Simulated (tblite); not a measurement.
**Run report: C₆H₈BrFSi, geometry relaxation (part 3 of 4)**

Continued. System: C₆H₈BrFSi. Method: GFN2-xTB geometry optimisation, gas phase (tblite 0.8.0). It belongs to a series of runs on one base structure; here: constitutional isomer.

Geometry of the input (Å):
```
C  2.7860  0.2965  -0.8956
C  1.6971  0.2254  -0.1084
C  0.2976  0.0412  -0.6030
C  -0.6466  1.1897  -0.2099
Br -0.2679  2.8782  -0.8592
C  -1.7311  0.9232  0.5573
C  -1.9906  -0.4962  0.9854
Si -0.6025  -1.5251  0.1879
F  0.3207  -2.1726  1.3279
H  2.6932  0.2430  -1.9715
H  3.7668  0.4286  -0.4747
H  1.8428  0.2890  0.9812
H  0.2529  -0.0962  -1.6835
H  -2.4171  1.7029  0.8534
H  -1.9570  -0.5742  2.0811
H  -2.9742  -0.8278  0.6448
H  -1.0770  -2.5137  -0.8232
```

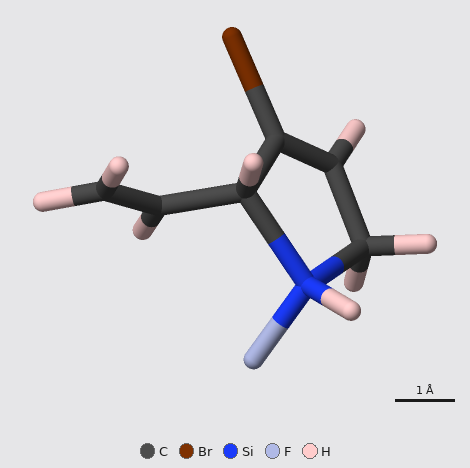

The geometry at step 50 of the log (stick view, seen at a tilt).

## Trajectory as extended XYZ, continued
```
17
Properties=species:S:1:pos:R:3:forces:R:3 step=39 energy=-747.68898
C     2.7258    0.2922   -0.8785   -0.0040  -0.0060   0.0040
C     1.6513    0.2318   -0.1141   -0.0070   0.0120   0.0030
C     0.2622    0.0111   -0.6263   -0.0060   0.0070  -0.0020
C    -0.6416    1.1363   -0.2077   -0.0060   0.0020  -0.0050
Br   -0.1797    2.8853   -0.8171    0.0000   0.0040  -0.0020
C    -1.7020    0.9193    0.5538    0.0030  -0.0060   0.0030
C    -1.9806   -0.4935    0.9776   -0.0010  -0.0020   0.0030
Si   -0.6063   -1.5158    0.1465    0.0010   0.0030   0.0040
F     0.3325   -2.2007    1.2685    0.0050  -0.0050  -0.0010
H     2.6699    0.1793   -1.9494   -0.0020  -0.0070   0.0060
H     3.7059    0.4594   -0.4665   -0.0020  -0.0050  -0.0030
H     1.7289    0.3595    0.9574    0.0110   0.0020   0.0030
H     0.2988   -0.0310   -1.7191   -0.0020   0.0010  -0.0040
H    -2.3619    1.7102    0.8764    0.0040  -0.0090  -0.0040
H    -1.9551   -0.5641    2.0673    0.0040  -0.0040   0.0020
H    -2.9903   -0.7764    0.6788    0.0000   0.0070  -0.0100
H    -0.9649   -2.5911   -0.7574    0.0010   0.0060   0.0020
17
Properties=species:S:1:pos:R:3:forces:R:3 step=40 energy=-747.68902
C     2.7258    0.2917   -0.8784   -0.0010  -0.0040   0.0020
C     1.6511    0.2324   -0.1144   -0.0110   0.0090   0.0040
C     0.2620    0.0114   -0.6265   -0.0080   0.0060  -0.0030
C    -0.6418    1.1366   -0.2078   -0.0040  -0.0020  -0.0040
Br   -0.1802    2.8857   -0.8170    0.0000   0.0040  -0.0020
C    -1.7020    0.9193    0.5541    0.0010  -0.0050   0.0050
C    -1.9804   -0.4939    0.9775   -0.0060   0.0110   0.0040
Si   -0.6063   -1.5159    0.1466    0.0080   0.0090   0.0000
F     0.3329   -2.2010    1.2681    0.0050  -0.0040   0.0010
H     2.6708    0.1780   -1.9491   -0.0040  -0.0070   0.0020
H     3.7057    0.4593   -0.4661    0.0020  -0.0050  -0.0010
H     1.7289    0.3607    0.9570    0.0090   0.0030   0.0050
H     0.2983   -0.0307   -1.7195   -0.0010   0.0000   0.0000
H    -2.3615    1.7103    0.8772    0.0060  -0.0140  -0.0050
H    -1.9552   -0.5644    2.0670    0.0040  -0.0050   0.0040
H    -2.9903   -0.7760    0.6783    0.0000   0.0030  -0.0090
H    -0.9647   -2.5913   -0.7569    0.0000   0.0030  -0.0020
17
Properties=species:S:1:pos:R:3:forces:R:3 step=42 energy=-747.68909
C     2.7258    0.2901   -0.8779    0.0020   0.0010  -0.0020
C     1.6502    0.2344   -0.1150   -0.0060  -0.0010   0.0030
C     0.2611    0.0123   -0.6274   -0.0020   0.0020   0.0000
C    -0.6428    1.1370   -0.2084    0.0010  -0.0040  -0.0010
Br   -0.1814    2.8867   -0.8167   -0.0020   0.0010  -0.0010
C    -1.7015    0.9189    0.5550    0.0000   0.0020   0.0040
C    -1.9804   -0.4945    0.9773   -0.0050   0.0170   0.0040
Si   -0.6058   -1.5158    0.1469    0.0130   0.0110  -0.0060
F     0.3342   -2.2019    1.2672    0.0040   0.0000   0.0000
H     2.6732    0.1741   -1.9484   -0.0100  -0.0080  -0.0030
H     3.7052    0.4587   -0.4650    0.0040  -0.0060   0.0030
H     1.7293    0.3641    0.9562   -0.0030   0.0050   0.0020
H     0.2967   -0.0298   -1.7205    0.0040  -0.0020   0.0060
H    -2.3604    1.7098    0.8793    0.0000  -0.0100  -0.0020
H    -1.9554   -0.5658    2.0668   -0.0010  -0.0050   0.0050
H    -2.9903   -0.7748    0.6765    0.0020  -0.0030  -0.0040
H    -0.9646   -2.5914   -0.7557   -0.0010   0.0000  -0.0060
17
Properties=species:S:1:pos:R:3:forces:R:3 step=43 energy=-747.68912
C     2.7259    0.2895   -0.8778    0.0010   0.0020  -0.0020
C     1.6498    0.2351   -0.1153    0.0010  -0.0030   0.0010
C     0.2608    0.0127   -0.6278    0.0030   0.0010   0.0020
C    -0.6432    1.1371   -0.2086    0.0020  -0.0010   0.0000
Br   -0.1820    2.8870   -0.8166   -0.0030   0.0000  -0.0010
C    -1.7013    0.9188    0.5555    0.0010   0.0040   0.0020
C    -1.9804   -0.4944    0.9774    0.0010   0.0070   0.0020
Si   -0.6054   -1.5155    0.1468    0.0070   0.0060  -0.0050
F     0.3348   -2.2021    1.2669    0.0020   0.0030  -0.0020
H     2.6741    0.1722   -1.9482   -0.0110  -0.0070  -0.0020
H     3.7051    0.4583   -0.4644    0.0020  -0.0070   0.0020
H     1.7293    0.3657    0.9559   -0.0070   0.0060   0.0000
H     0.2961   -0.0295   -1.7209    0.0050  -0.0020   0.0050
H    -2.3600    1.7094    0.8801   -0.0050  -0.0030   0.0010
H    -1.9556   -0.5666    2.0668   -0.0030  -0.0040   0.0030
H    -2.9902   -0.7744    0.6757    0.0040  -0.0040  -0.0020
H    -0.9647   -2.5915   -0.7555    0.0010   0.0030  -0.0050
17
Properties=species:S:1:pos:R:3:forces:R:3 step=45 energy=-747.68916
C     2.7261    0.2888   -0.8777   -0.0010  -0.0020   0.0000
C     1.6495    0.2360   -0.1157    0.0090   0.0000   0.0000
C     0.2606    0.0134   -0.6282    0.0070   0.0010   0.0030
C    -0.6437    1.1373   -0.2088    0.0010   0.0060   0.0030
Br   -0.1831    2.8875   -0.8165   -0.0020   0.0000  -0.0020
C    -1.7010    0.9189    0.5563    0.0020   0.0020   0.0000
C    -1.9804   -0.4940    0.9775    0.0090  -0.0140  -0.0010
Si   -0.6045   -1.5148    0.1465   -0.0080  -0.0050   0.0020
F     0.3357   -2.2021    1.2663    0.0010   0.0060  -0.0050
H     2.6747    0.1692   -1.9480   -0.0090  -0.0050   0.0030
H     3.7051    0.4573   -0.4635   -0.0020  -0.0070  -0.0030
H     1.7289    0.3682    0.9553   -0.0090   0.0060  -0.0010
H     0.2957   -0.0292   -1.7211    0.0070  -0.0010   0.0000
H    -2.3598    1.7088    0.8814   -0.0100   0.0080   0.0030
H    -1.9562   -0.5678    2.0670   -0.0050   0.0000  -0.0020
H    -2.9899   -0.7742    0.6745    0.0060  -0.0030   0.0010
H    -0.9649   -2.5912   -0.7554    0.0030   0.0080  -0.0020
17
Properties=species:S:1:pos:R:3:forces:R:3 step=47 energy=-747.68925
C     2.7265    0.2868   -0.8775   -0.0050  -0.0120   0.0040
C     1.6491    0.2381   -0.1163    0.0070   0.0040   0.0030
C     0.2605    0.0151   -0.6287    0.0020   0.0020   0.0020
C    -0.6445    1.1383   -0.2090    0.0000   0.0090   0.0100
Br   -0.1858    2.8889   -0.8167   -0.0020   0.0010  -0.0030
C    -1.7002    0.9194    0.5583   -0.0020  -0.0040  -0.0030
C    -1.9795   -0.4940    0.9779    0.0110  -0.0250  -0.0040
Si   -0.6028   -1.5135    0.1460   -0.0190  -0.0140   0.0090
F     0.3382   -2.2019    1.2644    0.0020   0.0080  -0.0040
H     2.6745    0.1615   -1.9471    0.0010  -0.0010   0.0050
H     3.7051    0.4540   -0.4618   -0.0020  -0.0040  -0.0130
H     1.7271    0.3747    0.9542   -0.0050   0.0060   0.0040
H     0.2955   -0.0286   -1.7213    0.0060   0.0030  -0.0070
H    -2.3603    1.7078    0.8843   -0.0040   0.0130   0.0010
H    -1.9578   -0.5707    2.0673   -0.0030   0.0060  -0.0080
H    -2.9883   -0.7739    0.6716    0.0080  -0.0030   0.0050
H    -0.9644   -2.5900   -0.7555    0.0050   0.0090  -0.0020
17
Properties=species:S:1:pos:R:3:forces:R:3 step=48 energy=-747.68931
C     2.7266    0.2850   -0.8772   -0.0050  -0.0160   0.0050
C     1.6488    0.2397   -0.1165    0.0010   0.0050   0.0060
C     0.2605    0.0163   -0.6289   -0.0040   0.0020   0.0010
C    -0.6451    1.1392   -0.2089    0.0000   0.0050   0.0120
Br   -0.1876    2.8900   -0.8169   -0.0020   0.0000  -0.0030
C    -1.6998    0.9196    0.5597   -0.0060  -0.0050  -0.0030
C    -1.9787   -0.4944    0.9780    0.0060  -0.0160  -0.0040
Si   -0.6019   -1.5129    0.1458   -0.0140  -0.0110   0.0070
F     0.3401   -2.2017    1.2628    0.0040   0.0070   0.0000
H     2.6740    0.1561   -1.9464    0.0060   0.0010   0.0040
H     3.7051    0.4515   -0.4610    0.0000  -0.0020  -0.0170
H     1.7257    0.3794    0.9535   -0.0010   0.0060   0.0080
H     0.2957   -0.0281   -1.7215    0.0040   0.0060  -0.0070
H    -2.3607    1.7073    0.8863    0.0030   0.0100  -0.0010
H    -1.9589   -0.5725    2.0673   -0.0010   0.0070  -0.0080
H    -2.9869   -0.7738    0.6697    0.0060  -0.0050   0.0060
H    -0.9638   -2.5889   -0.7556    0.0040   0.0050  -0.0060
17
Properties=species:S:1:pos:R:3:forces:R:3 step=50 energy=-747.68941
C     2.7264    0.2815   -0.8765   -0.0020  -0.0140   0.0040
C     1.6482    0.2425   -0.1164   -0.0100   0.0000   0.0080
C     0.2601    0.0183   -0.6292   -0.0070   0.0000   0.0010
C    -0.6459    1.1407   -0.2083    0.0010  -0.0050   0.0050
Br   -0.1904    2.8917   -0.8174   -0.0030  -0.0010   0.0000
C    -1.6995    0.9198    0.5616   -0.0080  -0.0020  -0.0040
C    -1.9773   -0.4956    0.9780   -0.0090   0.0130  -0.0010
Si   -0.6010   -1.5123    0.1457    0.0080   0.0020  -0.0050
F     0.3433   -2.2011    1.2604    0.0060   0.0040   0.0060
H     2.6735    0.1480   -1.9450    0.0090   0.0000   0.0000
H     3.7050    0.4475   -0.4608    0.0050   0.0000  -0.0150
H     1.7236    0.3868    0.9531    0.0030   0.0060   0.0090
H     0.2961   -0.0269   -1.7220   -0.0010   0.0110   0.0040
H    -2.3612    1.7070    0.8891    0.0110  -0.0020  -0.0030
H    -1.9606   -0.5749    2.0670    0.0030   0.0070   0.0000
H    -2.9847   -0.7739    0.6671   -0.0050  -0.0110   0.0040
H    -0.9626   -2.5872   -0.7564    0.0000  -0.0040  -0.0130
17
Properties=species:S:1:pos:R:3:forces:R:3 step=51 energy=-747.68947
C     2.7262    0.2791   -0.8760    0.0000  -0.0080   0.0020
C     1.6477    0.2439   -0.1161   -0.0100  -0.0040   0.0060
C     0.2597    0.0194   -0.6293   -0.0040  -0.0010   0.0020
C    -0.6464    1.1415   -0.2076    0.0010  -0.0090  -0.0020
Br   -0.1920    2.8925   -0.8177   -0.0030  -0.0030   0.0020
C    -1.6996    0.9197    0.5625   -0.0060   0.0010  -0.0040
C    -1.9767   -0.4961    0.9779   -0.0140   0.0200   0.0010
Si   -0.6005   -1.5121    0.1456    0.0170   0.0080  -0.0100
F     0.3451   -2.2006    1.2593    0.0050   0.0030   0.0060
H     2.6736    0.1437   -1.9442    0.0060  -0.0030  -0.0010
H     3.7052    0.4454   -0.4613    0.0060  -0.0010  -0.0100
H     1.7226    0.3910    0.9531    0.0040   0.0050   0.0050
H     0.2963   -0.0259   -1.7222   -0.0040   0.0130   0.0100
H    -2.3611    1.7069    0.8906    0.0100  -0.0060  -0.0020
H    -1.9615   -0.5759    2.0668    0.0050   0.0060   0.0050
H    -2.9836   -0.7743    0.6659   -0.0120  -0.0130   0.0020
H    -0.9620   -2.5862   -0.7572    0.0000  -0.0070  -0.0140
17
Properties=species:S:1:pos:R:3:forces:R:3 step=53 energy=-747.68961
C     2.7258    0.2730   -0.8747    0.0030   0.0060  -0.0020
C     1.6466    0.2470   -0.1152    0.0040  -0.0050  -0.0010
C     0.2589    0.0220   -0.6293    0.0070   0.0000   0.0050
C    -0.6475    1.1428   -0.2063   -0.0030  -0.0060  -0.0130
Br   -0.1965    2.8942   -0.8182   -0.0020  -0.0030   0.0060
C    -1.7000    0.9197    0.5642    0.0000   0.0010  -0.0040
C    -1.9760   -0.4966    0.9778   -0.0120   0.0060   0.0000
Si   -0.5986   -1.5113    0.1449    0.0110   0.0080  -0.0090
F     0.3496   -2.1989    1.2572   -0.0010   0.0030   0.0010
H     2.6744    0.1330   -1.9424   -0.0050  -0.0110   0.0020
H     3.7059    0.4401   -0.4629    0.0020  -0.0030   0.0040
H     1.7204    0.4013    0.9534    0.0060   0.0000  -0.0060
H     0.2966   -0.0226   -1.7223   -0.0070   0.0120   0.0120
H    -2.3607    1.7065    0.8941    0.0020  -0.0020   0.0000
H    -1.9635   -0.5780    2.0665    0.0090   0.0060   0.0070
H    -2.9816   -0.7763    0.6633   -0.0170  -0.0100   0.0020
H    -0.9608   -2.5841   -0.7600    0.0040  -0.0020  -0.0050
17
Properties=species:S:1:pos:R:3:forces:R:3 step=54 energy=-747.68965
C     2.7258    0.2710   -0.8742    0.0040   0.0090  -0.0030
C     1.6463    0.2480   -0.1149    0.0100  -0.0030  -0.0030
C     0.2588    0.0229   -0.6292    0.0090   0.0010   0.0050
C    -0.6480    1.1431   -0.2062   -0.0050  -0.0020  -0.0100
Br   -0.1981    2.8947   -0.8183   -0.0010  -0.0020   0.0060
C    -1.7002    0.9197    0.5647    0.0000  -0.0020  -0.0040
C    -1.9760   -0.4966    0.9778   -0.0060  -0.0080  -0.0010
Si   -0.5976   -1.5108    0.1444   -0.0020   0.0030  -0.0030
F     0.3512   -2.1982    1.2565   -0.0040   0.0040  -0.0030
H     2.6746    0.1290   -1.9418   -0.0080  -0.0120   0.0030
H     3.7062    0.4382   -0.4633    0.0000  -0.0030   0.0080
H     1.7198    0.4050    0.9533    0.0060  -0.0020  -0.0070
H     0.2965   -0.0212   -1.7220   -0.0060   0.0100   0.0060
H    -2.3605    1.7063    0.8954   -0.0030   0.0020   0.0000
H    -1.9641   -0.5786    2.0666    0.0090   0.0060   0.0020
H    -2.9814   -0.7773    0.6624   -0.0120  -0.0060   0.0040
H    -0.9604   -2.5833   -0.7611    0.0070   0.0030   0.0000
17
Properties=species:S:1:pos:R:3:forces:R:3 step=56 energy=-747.68974
C     2.7260    0.2682   -0.8737    0.0040   0.0040  -0.0030
C     1.6462    0.2496   -0.1147    0.0100   0.0050  -0.0040
C     0.2589    0.0245   -0.6290    0.0010   0.0040   0.0000
C    -0.6491    1.1435   -0.2065   -0.0040   0.0040   0.0060
Br   -0.2006    2.8955   -0.8177    0.0010   0.0020   0.0040
C    -1.7004    0.9196    0.5655   -0.0060  -0.0070  -0.0040
C    -1.9764   -0.4971    0.9776    0.0040  -0.0170  -0.0040
Si   -0.5962   -1.5098    0.1434   -0.0180  -0.0040   0.0070
F     0.3537   -2.1966    1.2550   -0.0060   0.0050  -0.0050
H     2.6745    0.1211   -1.9404   -0.0060  -0.0110   0.0000
H     3.7066    0.4349   -0.4633    0.0010  -0.0010   0.0090
H     1.7188    0.4114    0.9527    0.0090  -0.0030  -0.0020
H     0.2959   -0.0182   -1.7214    0.0000   0.0030  -0.0080
H    -2.3600    1.7061    0.8977   -0.0060   0.0030  -0.0030
H    -1.9643   -0.5793    2.0666    0.0050   0.0040  -0.0080
H    -2.9815   -0.7791    0.6612    0.0010   0.0020   0.0100
H    -0.9590   -2.5822   -0.7629    0.0090   0.0070   0.0050
17
Properties=species:S:1:pos:R:3:forces:R:3 step=57 energy=-747.68979
C     2.7262    0.2663   -0.8733    0.0030  -0.0010  -0.0020
C     1.6462    0.2509   -0.1147    0.0040   0.0080  -0.0030
C     0.2590    0.0256   -0.6289   -0.0040   0.0040  -0.0040
C    -0.6500    1.1439   -0.2066   -0.0010   0.0050   0.0140
Br   -0.2023    2.8962   -0.8173    0.0010   0.0040   0.0040
C    -1.7008    0.9193    0.5659   -0.0100  -0.0060  -0.0040
C    -1.9766   -0.4978    0.9774    0.0060  -0.0090  -0.0040
Si   -0.5957   -1.5092    0.1428   -0.0160  -0.0030   0.0070
F     0.3552   -2.1955    1.2538   -0.0060   0.0030  -0.0030
H     2.6742    0.1152   -1.9394   -0.0020  -0.0090  -0.0030
H     3.7069    0.4327   -0.4630    0.0020   0.0000   0.0070
H     1.7184    0.4157    0.9521    0.0100  -0.0030   0.0020
H     0.2955   -0.0161   -1.7212    0.0030  -0.0020  -0.0130
H    -2.3599    1.7059    0.8992   -0.0070  -0.0010  -0.0050
H    -1.9642   -0.5798    2.0665    0.0030   0.0010  -0.0100
H    -2.9817   -0.7801    0.6606    0.0060   0.0050   0.0130
H    -0.9576   -2.5813   -0.7639    0.0080   0.0050   0.0030
17
Properties=species:S:1:pos:R:3:forces:R:3 step=59 energy=-747.68988
C     2.7268    0.2625   -0.8727   -0.0010  -0.0080   0.0000
C     1.6463    0.2539   -0.1147   -0.0080   0.0050  -0.0020
C     0.2588    0.0282   -0.6288   -0.0060   0.0020  -0.0060
C    -0.6517    1.1449   -0.2059    0.0070   0.0030   0.0140
Br   -0.2057    2.8979   -0.8163    0.0000   0.0050   0.0070
C    -1.7020    0.9186    0.5666   -0.0090   0.0020  -0.0040
C    -1.9767   -0.4993    0.9768    0.0000   0.0120   0.0000
Si   -0.5951   -1.5081    0.1421    0.0040   0.0050  -0.0040
F     0.3581   -2.1934    1.2514   -0.0040  -0.0010   0.0040
H     2.6735    0.1036   -1.9376    0.0060  -0.0030  -0.0040
H     3.7077    0.4281   -0.4624    0.0000   0.0000   0.0010
H     1.7183    0.4240    0.9514    0.0080  -0.0010   0.0010
H     0.2950   -0.0122   -1.7214    0.0050  -0.0070  -0.0070
H    -2.3601    1.7054    0.9017   -0.0120  -0.0090  -0.0070
H    -1.9641   -0.5806    2.0657    0.0020  -0.0050  -0.0020
H    -2.9815   -0.7820    0.6600    0.0020   0.0030   0.0120
H    -0.9547   -2.5793   -0.7658    0.0040  -0.0040  -0.0030
```

Timing: the GFN2-xTB geometry optimisation behind this (17 atoms in its input) took 2.4 s (wall time) on one thread of Intel Xeon at 2.5 GHz, with a peak memory of 0.18 GiB. The host was shared, so the time is rough.
